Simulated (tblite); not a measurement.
**Geometry relaxation of C6H14OSi**

C6H14OSi, computed with GFN2-xTB geometry optimisation, gas phase (tblite 0.8.0).

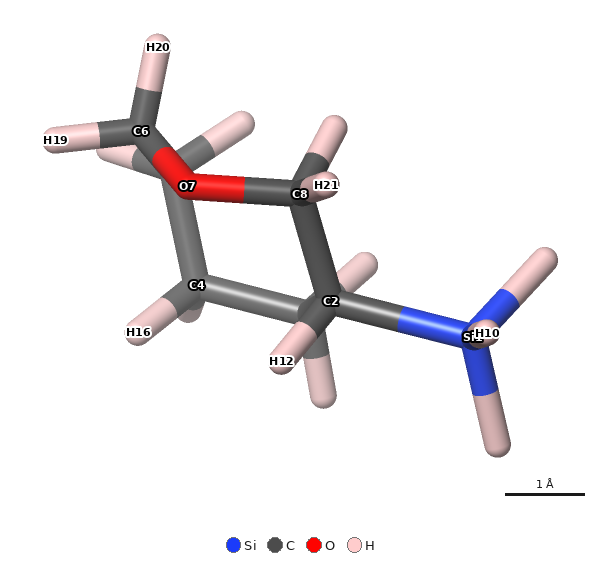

Figure 1. The structure as given in the input (stick view, seen at a tilt; atoms are numbered from 1 in the order of the input). Bond lengths as drawn: C–C 1.51 to 1.54 Å, C–H 1.09 to 1.12 Å, C–O 1.42 to 1.43 Å, C–Si 1.92 Å and H–Si 1.48 Å.

The input
```
{"job": {"xc": "GFN2-xTB", "basis": "xTB", "kind": "relax"}, "charge": 0, "multiplicity": 1}
Si     2.873300     0.512000    -0.229600
C      1.087100     0.154600     0.364900
C      0.528900    -1.145400    -0.247300
C     -0.907400    -1.492800     0.168300
C     -1.954600    -0.554700    -0.394200
C     -2.140300     0.740000     0.384000
O     -0.964600     1.225100     1.027200
C      0.175400     1.367100     0.187000
H      2.841900     0.782600    -1.687600
H      3.400000     1.704200     0.479500
H      3.735900    -0.658100     0.033600
H      1.175900    -0.037800     1.455900
H      1.165200    -1.982900     0.032100
H      0.560900    -1.079000    -1.349600
H     -1.122300    -2.499400    -0.199900
H     -0.986800    -1.552500     1.281100
H     -2.923200    -1.058100    -0.448500
H     -1.694400    -0.318000    -1.440000
H     -2.875400     0.576900     1.183600
H     -2.537000     1.528600    -0.253600
H      0.669800     2.285400     0.516100
H     -0.118600     1.521400    -0.863800
```

The first line tells a small driver script what to run in tblite; the rest is the geometry in Å.

Launch command:
```bash
OMP_NUM_THREADS=1 python <driver script> task.json out
```

Output
```
step      E/eV     max force
  0    -701.46511    0.910
  1    -701.50970    0.282
  2    -701.52129    0.246
  3    -701.53517    0.222
  4    -701.54043    0.204
  5    -701.54513    0.135
  6    -701.54772    0.110
  7    -701.54946    0.094
  8    -701.55039    0.064
  9    -701.55120    0.049
 10    -701.55209    0.077
 11    -701.55305    0.092
 12    -701.55393    0.076
 13    -701.55467    0.057
 14    -701.55532    0.050
 15    -701.55586    0.048
 16    -701.55627    0.045
 17    -701.55655    0.034
 18    -701.55655    0.034
 19    -701.55667    0.029
 20    -701.55696    0.023
 21    -701.55703    0.023
 22    -701.55723    0.021
 23    -701.55734    0.024
 24    -701.55746    0.024
 25    -701.55755    0.024
 26    -701.55764    0.019
 27    -701.55772    0.017
 28    -701.55779    0.020
 29    -701.55786    0.024
 30    -701.55792    0.022
 31    -701.55798    0.017
 32    -701.55802    0.013
 33    -701.55805    0.014
 34    -701.55809    0.014
 35    -701.55813    0.017
 36    -701.55818    0.016
 37    -701.55821    0.013
 38    -701.55824    0.010
 39    -701.55826    0.009
 40    -701.55828    0.009
 41    -701.55830    0.010
 42    -701.55831    0.008
 43    -701.55832    0.006
 44    -701.55833    0.005
 45    -701.55834    0.007
 46    -701.55835    0.008
 47    -701.55836    0.009
 48    -701.55838    0.009
 49    -701.55840    0.011
 50    -701.55841    0.012
 51    -701.55843    0.011
 52    -701.55845    0.010
 53    -701.55847    0.010
 54    -701.55850    0.010
 55    -701.55851    0.009
 56    -701.55853    0.008
 57    -701.55854    0.007
 58    -701.55855    0.007
 59    -701.55856    0.007
 60    -701.55857    0.008
 61    -701.55858    0.009
 62    -701.55860    0.008
 63    -701.55861    0.007
 64    -701.55862    0.007
 65    -701.55862    0.006
 66    -701.55863    0.006
 67    -701.55864    0.007
 68    -701.55865    0.006
 69    -701.55865    0.006
 70    -701.55866    0.007
 71    -701.55867    0.007
 72    -701.55867    0.005
 73    -701.55868    0.004
 74    -701.55868    0.004
```

Trajectory as extended XYZ (Å, eV, eV/Å), 12 frames, from step=0 to step=74
```
22
Properties=species:S:1:pos:R:3:forces:R:3 step=0 energy=-701.46511
Si    2.8733    0.5120   -0.2296    0.0450   0.1430  -0.1840
C     1.0871    0.1546    0.3649    0.5280  -0.4440   0.2670
C     0.5289   -1.1454   -0.2473   -0.2060   0.3980  -0.3450
C    -0.9074   -1.4928    0.1683    0.2100  -0.3610   0.8090
C    -1.9546   -0.5547   -0.3942   -0.1880   0.1010  -0.8480
C    -2.1403    0.7400    0.3840    0.3420   0.1680   0.7170
O    -0.9646    1.2251    1.0272   -0.4540  -0.0050  -0.3220
C     0.1754    1.3671    0.1870   -0.4090  -0.2960   0.1550
H     2.8419    0.7826   -1.6876    0.0450  -0.0560   0.2870
H     3.4000    1.7042    0.4795   -0.1240  -0.3030  -0.1690
H     3.7359   -0.6581    0.0336   -0.1650   0.1980  -0.0370
H     1.1759   -0.0378    1.4559   -0.2400   0.2410  -0.3430
H     1.1652   -1.9829    0.0321    0.1610   0.0150   0.0960
H     0.5609   -1.0790   -1.3496   -0.0380   0.0450   0.2800
H    -1.1223   -2.4994   -0.1999    0.0250  -0.0320  -0.0550
H    -0.9868   -1.5525    1.2811    0.0860   0.2380  -0.6810
H    -2.9232   -1.0581   -0.4485   -0.0090  -0.0170   0.1250
H    -1.6944   -0.3180   -1.4400    0.0670  -0.0660   0.2270
H    -2.8754    0.5769    1.1836    0.2860   0.0800   0.0970
H    -2.5370    1.5286   -0.2536   -0.1260   0.1670  -0.3450
H     0.6698    2.2854    0.5161    0.1200  -0.0480   0.1020
H    -0.1186    1.5214   -0.8638    0.0460  -0.1640   0.1670
22
Properties=species:S:1:pos:R:3:forces:R:3 step=6 energy=-701.54772
Si    2.8626    0.5132   -0.2402   -0.0490   0.0110  -0.0160
C     1.0944    0.1412    0.3715   -0.0020  -0.0620   0.0910
C     0.5283   -1.1384   -0.2506   -0.0100   0.0120  -0.0280
C    -0.9027   -1.4957    0.1665    0.0260  -0.0180   0.0780
C    -1.9572   -0.5520   -0.4131    0.0190  -0.0020  -0.0320
C    -2.1386    0.7478    0.3865    0.0650   0.0030   0.0580
O    -0.9807    1.2327    1.0210   -0.0280  -0.0090  -0.0540
C     0.1670    1.3430    0.2017   -0.0630   0.0220  -0.0040
H     2.8478    0.7806   -1.6782   -0.0130   0.0030  -0.0500
H     3.3893    1.6801    0.4653   -0.0090   0.0300   0.0110
H     3.7192   -0.6394    0.0287    0.0060  -0.0590   0.0010
H     1.1512   -0.0192    1.4535   -0.0090  -0.0420   0.0660
H     1.1807   -1.9679    0.0344    0.0140  -0.0070  -0.0320
H     0.5531   -1.0633   -1.3409    0.0360   0.0360  -0.0430
H    -1.1123   -2.5059   -0.1999    0.0120   0.0360   0.0330
H    -0.9794   -1.5153    1.2555    0.0010   0.0510   0.0020
H    -2.9258   -1.0567   -0.4382    0.0240   0.0170  -0.0350
H    -1.6785   -0.3197   -1.4438   -0.0390   0.0070  -0.0130
H    -2.8401    0.5881    1.2105   -0.0080   0.0060  -0.0280
H    -2.5497    1.5261   -0.2791   -0.0300  -0.0410   0.0180
H     0.6761    2.2530    0.5336    0.0650   0.0330   0.0510
H    -0.1150    1.4871   -0.8456   -0.0070  -0.0280  -0.0760
22
Properties=species:S:1:pos:R:3:forces:R:3 step=13 energy=-701.55467
Si    2.8555    0.5112   -0.2431   -0.0430  -0.0120   0.0350
C     1.0952    0.1345    0.3901   -0.0370  -0.0130  -0.0020
C     0.5334   -1.1346   -0.2527   -0.0100  -0.0150  -0.0150
C    -0.8958   -1.4893    0.1706   -0.0030   0.0010   0.0070
C    -1.9507   -0.5512   -0.4181   -0.0120   0.0090  -0.0130
C    -2.1378    0.7447    0.3860   -0.0050   0.0170  -0.0050
O    -0.9845    1.2459    1.0141   -0.0170  -0.0310  -0.0160
C     0.1707    1.3394    0.2046   -0.0250   0.0080   0.0180
H     2.8368    0.7774   -1.6836   -0.0290  -0.0060  -0.0010
H     3.3770    1.6808    0.4602    0.0190   0.0360   0.0100
H     3.7051   -0.6480    0.0219    0.0250  -0.0400  -0.0050
H     1.1380   -0.0364    1.4731    0.0310   0.0090  -0.0270
H     1.1869   -1.9690    0.0134    0.0100  -0.0200   0.0050
H     0.5633   -1.0400   -1.3421   -0.0260   0.0250  -0.0150
H    -1.1077   -2.5038   -0.1784    0.0070   0.0030   0.0280
H    -0.9730   -1.4848    1.2602    0.0190   0.0130  -0.0190
H    -2.9192   -1.0544   -0.4495    0.0030  -0.0200   0.0130
H    -1.6831   -0.3155   -1.4511    0.0430   0.0040   0.0140
H    -2.8389    0.5828    1.2099    0.0180  -0.0280  -0.0010
H    -2.5656    1.5127   -0.2789   -0.0120   0.0300  -0.0120
H     0.6869    2.2452    0.5415    0.0040   0.0250  -0.0140
H    -0.1028    1.4719   -0.8491    0.0400   0.0040   0.0140
22
Properties=species:S:1:pos:R:3:forces:R:3 step=20 energy=-701.55696
Si    2.8534    0.5087   -0.2379   -0.0200  -0.0040   0.0110
C     1.0941    0.1321    0.3943   -0.0090  -0.0020  -0.0030
C     0.5333   -1.1338   -0.2559   -0.0050   0.0020   0.0000
C    -0.8942   -1.4863    0.1726    0.0000   0.0020   0.0080
C    -1.9489   -0.5508   -0.4213   -0.0010   0.0030  -0.0020
C    -2.1406    0.7446    0.3823    0.0090   0.0040   0.0040
O    -0.9880    1.2477    1.0107    0.0010  -0.0110  -0.0160
C     0.1716    1.3389    0.2074   -0.0070   0.0000   0.0030
H     2.8231    0.7730   -1.6787   -0.0170  -0.0020  -0.0070
H     3.3751    1.6839    0.4580    0.0180   0.0060   0.0080
H     3.7017   -0.6550    0.0174    0.0180  -0.0120   0.0040
H     1.1395   -0.0424    1.4761    0.0050   0.0080  -0.0160
H     1.1872   -1.9708    0.0033    0.0020   0.0010  -0.0070
H     0.5594   -1.0282   -1.3446   -0.0200   0.0020  -0.0020
H    -1.1073   -2.5046   -0.1636    0.0000   0.0060   0.0130
H    -0.9658   -1.4703    1.2620    0.0050   0.0070  -0.0020
H    -2.9153   -1.0579   -0.4534    0.0030  -0.0030  -0.0120
H    -1.6744   -0.3134   -1.4518    0.0170  -0.0070   0.0010
H    -2.8372    0.5740    1.2081    0.0020  -0.0050  -0.0010
H    -2.5736    1.5139   -0.2790    0.0000  -0.0020  -0.0010
H     0.6876    2.2461    0.5423   -0.0040   0.0030   0.0100
H    -0.0909    1.4702   -0.8490    0.0020   0.0040   0.0070
22
Properties=species:S:1:pos:R:3:forces:R:3 step=26 energy=-701.55764
Si    2.8538    0.5072   -0.2359    0.0060   0.0030  -0.0100
C     1.0928    0.1328    0.3913    0.0160   0.0030   0.0100
C     0.5306   -1.1332   -0.2574    0.0070   0.0080   0.0020
C    -0.8947   -1.4852    0.1762    0.0040  -0.0070   0.0060
C    -1.9475   -0.5515   -0.4228    0.0030  -0.0040   0.0000
C    -2.1407    0.7432    0.3807    0.0010  -0.0010   0.0020
O    -0.9884    1.2445    1.0101   -0.0030   0.0040  -0.0050
C     0.1708    1.3400    0.2077    0.0000  -0.0010   0.0030
H     2.8128    0.7708   -1.6771    0.0020  -0.0010   0.0000
H     3.3830    1.6814    0.4594   -0.0030  -0.0150  -0.0070
H     3.7067   -0.6555    0.0183   -0.0090   0.0080  -0.0030
H     1.1407   -0.0400    1.4726   -0.0080  -0.0120   0.0100
H     1.1871   -1.9693   -0.0018   -0.0030   0.0010  -0.0100
H     0.5479   -1.0272   -1.3462    0.0080   0.0040  -0.0040
H    -1.1081   -2.5041   -0.1560   -0.0030  -0.0130   0.0120
H    -0.9636   -1.4649    1.2652   -0.0050   0.0090   0.0110
H    -2.9136   -1.0588   -0.4609   -0.0010   0.0020  -0.0080
H    -1.6645   -0.3163   -1.4514   -0.0020   0.0090  -0.0030
H    -2.8358    0.5713    1.2072   -0.0130  -0.0060  -0.0050
H    -2.5738    1.5132   -0.2796   -0.0010  -0.0030  -0.0010
H     0.6847    2.2465    0.5480    0.0060  -0.0010  -0.0020
H    -0.0905    1.4744   -0.8484   -0.0030   0.0120   0.0020
22
Properties=species:S:1:pos:R:3:forces:R:3 step=33 energy=-701.55805
Si    2.8528    0.5061   -0.2380    0.0070   0.0010  -0.0030
C     1.0926    0.1327    0.3927    0.0050   0.0000  -0.0020
C     0.5299   -1.1321   -0.2580    0.0020  -0.0020   0.0000
C    -0.8942   -1.4852    0.1802   -0.0010   0.0020  -0.0020
C    -1.9454   -0.5530   -0.4244    0.0000   0.0010  -0.0030
C    -2.1413    0.7410    0.3794   -0.0030   0.0030  -0.0020
O    -0.9901    1.2443    1.0098   -0.0080   0.0020   0.0070
C     0.1709    1.3411    0.2096   -0.0060  -0.0020   0.0080
H     2.8078    0.7696   -1.6793    0.0040  -0.0010   0.0090
H     3.3881    1.6766    0.4582   -0.0080  -0.0030  -0.0080
H     3.7070   -0.6553    0.0166   -0.0110  -0.0010  -0.0090
H     1.1388   -0.0431    1.4739    0.0000   0.0030  -0.0030
H     1.1880   -1.9688   -0.0093    0.0020  -0.0010   0.0060
H     0.5443   -1.0226   -1.3466   -0.0020   0.0040  -0.0010
H    -1.1078   -2.5072   -0.1430    0.0000   0.0000   0.0010
H    -0.9636   -1.4566    1.2693    0.0050   0.0090  -0.0010
H    -2.9117   -1.0591   -0.4694    0.0010  -0.0040   0.0020
H    -1.6582   -0.3147   -1.4511    0.0050  -0.0010  -0.0050
H    -2.8391    0.5672    1.2035    0.0050   0.0010   0.0030
H    -2.5746    1.5106   -0.2810   -0.0020   0.0010  -0.0070
H     0.6855    2.2466    0.5521   -0.0020  -0.0050   0.0090
H    -0.0899    1.4812   -0.8460    0.0060  -0.0070   0.0010
22
Properties=species:S:1:pos:R:3:forces:R:3 step=40 energy=-701.55828
Si    2.8512    0.5052   -0.2396    0.0070   0.0010  -0.0030
C     1.0924    0.1325    0.3942   -0.0010  -0.0040   0.0000
C     0.5304   -1.1313   -0.2584   -0.0050  -0.0050   0.0020
C    -0.8930   -1.4836    0.1820   -0.0050   0.0050   0.0000
C    -1.9437   -0.5533   -0.4266   -0.0020   0.0000   0.0000
C    -2.1429    0.7403    0.3772    0.0020  -0.0020  -0.0020
O    -0.9933    1.2444    1.0101   -0.0010  -0.0050   0.0080
C     0.1701    1.3405    0.2136   -0.0020   0.0030   0.0010
H     2.8075    0.7692   -1.6803   -0.0030   0.0010  -0.0020
H     3.3879    1.6755    0.4544    0.0000   0.0030   0.0010
H     3.7021   -0.6591    0.0106   -0.0030  -0.0030  -0.0020
H     1.1394   -0.0447    1.4749    0.0050  -0.0020   0.0040
H     1.1888   -1.9683   -0.0115    0.0020  -0.0010   0.0000
H     0.5428   -1.0190   -1.3468    0.0030  -0.0040   0.0030
H    -1.1074   -2.5078   -0.1342    0.0030   0.0080   0.0010
H    -0.9609   -1.4468    1.2710    0.0010  -0.0030  -0.0010
H    -2.9092   -1.0605   -0.4740    0.0000  -0.0020  -0.0020
H    -1.6531   -0.3145   -1.4524   -0.0020  -0.0030   0.0020
H    -2.8407    0.5653    1.2013   -0.0010   0.0020  -0.0090
H    -2.5761    1.5094   -0.2843    0.0000  -0.0010   0.0030
H     0.6846    2.2441    0.5604   -0.0010   0.0050   0.0030
H    -0.0874    1.4820   -0.8424    0.0020   0.0050  -0.0060
22
Properties=species:S:1:pos:R:3:forces:R:3 step=47 energy=-701.55836
Si    2.8514    0.5053   -0.2413   -0.0030  -0.0010  -0.0010
C     1.0933    0.1329    0.3947   -0.0040  -0.0040   0.0000
C     0.5307   -1.1311   -0.2574   -0.0030  -0.0030  -0.0020
C    -0.8929   -1.4822    0.1832    0.0010  -0.0020   0.0000
C    -1.9438   -0.5536   -0.4277    0.0040  -0.0030   0.0020
C    -2.1433    0.7401    0.3757   -0.0050  -0.0040  -0.0040
O    -0.9941    1.2419    1.0113   -0.0030  -0.0030  -0.0030
C     0.1700    1.3408    0.2159    0.0030  -0.0010   0.0020
H     2.8056    0.7699   -1.6817   -0.0020   0.0030  -0.0060
H     3.3877    1.6756    0.4529    0.0040   0.0010   0.0010
H     3.6987   -0.6620    0.0068    0.0030   0.0010  -0.0010
H     1.1427   -0.0459    1.4751    0.0010   0.0040   0.0020
H     1.1889   -1.9684   -0.0107   -0.0010   0.0030   0.0050
H     0.5436   -1.0197   -1.3458    0.0000   0.0000  -0.0020
H    -1.1070   -2.5068   -0.1311    0.0010  -0.0010  -0.0010
H    -0.9602   -1.4436    1.2721   -0.0040   0.0000  -0.0020
H    -2.9088   -1.0622   -0.4760    0.0050   0.0050   0.0000
H    -1.6518   -0.3156   -1.4534   -0.0040  -0.0010   0.0030
H    -2.8436    0.5651    1.1973    0.0000   0.0010   0.0030
H    -2.5751    1.5099   -0.2854    0.0060   0.0040  -0.0050
H     0.6832    2.2441    0.5653    0.0020   0.0010   0.0030
H    -0.0855    1.4849   -0.8406   -0.0030   0.0000   0.0050
22
Properties=species:S:1:pos:R:3:forces:R:3 step=53 energy=-701.55847
Si    2.8501    0.5060   -0.2459   -0.0050   0.0000   0.0020
C     1.0937    0.1332    0.3952    0.0030   0.0060   0.0020
C     0.5306   -1.1315   -0.2555    0.0060   0.0060   0.0060
C    -0.8933   -1.4822    0.1840    0.0020   0.0020   0.0010
C    -1.9434   -0.5549   -0.4295   -0.0030   0.0010  -0.0020
C    -2.1438    0.7396    0.3724    0.0060   0.0030   0.0030
O    -0.9960    1.2369    1.0138    0.0060   0.0030   0.0010
C     0.1695    1.3410    0.2208    0.0020  -0.0020   0.0000
H     2.8008    0.7731   -1.6860   -0.0010   0.0010   0.0010
H     3.3908    1.6734    0.4502    0.0010   0.0000  -0.0030
H     3.6957   -0.6631    0.0000    0.0050   0.0010  -0.0050
H     1.1483   -0.0449    1.4757   -0.0070  -0.0020  -0.0020
H     1.1885   -1.9677   -0.0047    0.0010  -0.0020  -0.0050
H     0.5454   -1.0219   -1.3442   -0.0010  -0.0050   0.0070
H    -1.1058   -2.5079   -0.1276   -0.0040   0.0020  -0.0030
H    -0.9627   -1.4405    1.2726    0.0020  -0.0030   0.0030
H    -2.9077   -1.0638   -0.4779   -0.0080  -0.0020  -0.0010
H    -1.6512   -0.3179   -1.4550    0.0040  -0.0010  -0.0050
H    -2.8482    0.5668    1.1911   -0.0010   0.0040  -0.0030
H    -2.5684    1.5122   -0.2904   -0.0010  -0.0060  -0.0040
H     0.6818    2.2433    0.5753   -0.0020  -0.0050   0.0010
H    -0.0849    1.4901   -0.8352   -0.0030  -0.0010   0.0050
22
Properties=species:S:1:pos:R:3:forces:R:3 step=60 energy=-701.55857
Si    2.8487    0.5066   -0.2493    0.0020   0.0010   0.0010
C     1.0942    0.1335    0.3969    0.0010   0.0010   0.0040
C     0.5311   -1.1318   -0.2522    0.0010   0.0010  -0.0020
C    -0.8935   -1.4819    0.1855   -0.0020  -0.0030   0.0000
C    -1.9431   -0.5560   -0.4310   -0.0020   0.0040   0.0030
C    -2.1435    0.7396    0.3693    0.0020   0.0070   0.0020
O    -0.9973    1.2333    1.0163    0.0000   0.0020   0.0040
C     0.1695    1.3410    0.2258   -0.0040  -0.0010   0.0000
H     2.7956    0.7766   -1.6887   -0.0040   0.0010   0.0010
H     3.3944    1.6720    0.4461   -0.0010   0.0030   0.0000
H     3.6955   -0.6628   -0.0094    0.0030  -0.0010  -0.0030
H     1.1501   -0.0449    1.4770    0.0010  -0.0030   0.0060
H     1.1887   -1.9679   -0.0005   -0.0010  -0.0020   0.0020
H     0.5466   -1.0248   -1.3408   -0.0010   0.0020  -0.0060
H    -1.1058   -2.5074   -0.1264   -0.0010  -0.0070  -0.0010
H    -0.9646   -1.4396    1.2740   -0.0010  -0.0020   0.0020
H    -2.9080   -1.0643   -0.4797    0.0010  -0.0030   0.0000
H    -1.6497   -0.3207   -1.4568    0.0030   0.0000   0.0020
H    -2.8528    0.5705    1.1845    0.0000  -0.0010  -0.0030
H    -2.5621    1.5124   -0.2967   -0.0010   0.0030  -0.0030
H     0.6809    2.2420    0.5845   -0.0020  -0.0030  -0.0030
H    -0.0854    1.4939   -0.8294    0.0050   0.0000  -0.0050
22
Properties=species:S:1:pos:R:3:forces:R:3 step=67 energy=-701.55864
Si    2.8477    0.5073   -0.2504    0.0020   0.0010  -0.0030
C     1.0945    0.1328    0.3997    0.0010  -0.0010   0.0000
C     0.5311   -1.1323   -0.2501   -0.0010  -0.0030   0.0000
C    -0.8938   -1.4827    0.1866   -0.0030   0.0010   0.0020
C    -1.9426   -0.5564   -0.4310    0.0000   0.0010  -0.0010
C    -2.1434    0.7409    0.3669    0.0000  -0.0020  -0.0010
O    -0.9985    1.2325    1.0175   -0.0020  -0.0030  -0.0010
C     0.1696    1.3403    0.2290   -0.0010   0.0030   0.0010
H     2.7889    0.7799   -1.6893   -0.0050   0.0010   0.0020
H     3.3960    1.6727    0.4432   -0.0040  -0.0030   0.0010
H     3.6970   -0.6622   -0.0186   -0.0030   0.0030   0.0010
H     1.1513   -0.0465    1.4797    0.0010   0.0000   0.0020
H     1.1882   -1.9687    0.0022    0.0020  -0.0020   0.0000
H     0.5473   -1.0252   -1.3389    0.0000   0.0020  -0.0010
H    -1.1061   -2.5083   -0.1256    0.0020   0.0010  -0.0010
H    -0.9659   -1.4411    1.2750    0.0000   0.0010   0.0030
H    -2.9074   -1.0649   -0.4804    0.0020   0.0020  -0.0010
H    -1.6472   -0.3226   -1.4565   -0.0020   0.0000  -0.0020
H    -2.8567    0.5739    1.1790    0.0020   0.0020   0.0010
H    -2.5576    1.5141   -0.3017    0.0010  -0.0030   0.0000
H     0.6803    2.2407    0.5895    0.0060   0.0030   0.0020
H    -0.0830    1.4951   -0.8265    0.0010  -0.0040  -0.0030
22
Properties=species:S:1:pos:R:3:forces:R:3 step=74 energy=-701.55868
Si    2.8462    0.5081   -0.2520    0.0020   0.0000   0.0000
C     1.0951    0.1318    0.4019    0.0010  -0.0020   0.0000
C     0.5313   -1.1329   -0.2482   -0.0010  -0.0010   0.0000
C    -0.8940   -1.4829    0.1876   -0.0010   0.0010  -0.0010
C    -1.9422   -0.5567   -0.4314    0.0000   0.0000   0.0000
C    -2.1429    0.7416    0.3650    0.0000  -0.0010  -0.0010
O    -0.9986    1.2318    1.0177   -0.0010   0.0010  -0.0010
C     0.1706    1.3396    0.2310    0.0000  -0.0020   0.0000
H     2.7810    0.7833   -1.6901   -0.0010   0.0010   0.0020
H     3.3947    1.6724    0.4431   -0.0010   0.0000   0.0000
H     3.6970   -0.6608   -0.0239    0.0000   0.0000  -0.0010
H     1.1532   -0.0477    1.4818    0.0000   0.0000   0.0000
H     1.1881   -1.9698    0.0034    0.0000   0.0010   0.0000
H     0.5476   -1.0248   -1.3370    0.0000  -0.0010   0.0010
H    -1.1059   -2.5085   -0.1252   -0.0010   0.0010   0.0010
H    -0.9671   -1.4415    1.2760    0.0000   0.0020  -0.0030
H    -2.9070   -1.0650   -0.4812    0.0010   0.0020   0.0010
H    -1.6463   -0.3236   -1.4570    0.0000  -0.0020   0.0010
H    -2.8581    0.5770    1.1759    0.0010  -0.0010   0.0000
H    -2.5544    1.5146   -0.3055    0.0010   0.0000   0.0010
H     0.6815    2.2397    0.5925    0.0000  -0.0010  -0.0020
H    -0.0801    1.4937   -0.8251   -0.0010   0.0020   0.0010
```

Results in brief

```csv
quantity,value
outcome,converged
total energy,−701.5587 eV
hardware,"1 CPU thread, shared host"
wall time,0.65 s
peak memory,0.21 GiB
```

Hardware used: one thread of AMD EPYC 7B13. The machine was shared with other jobs.
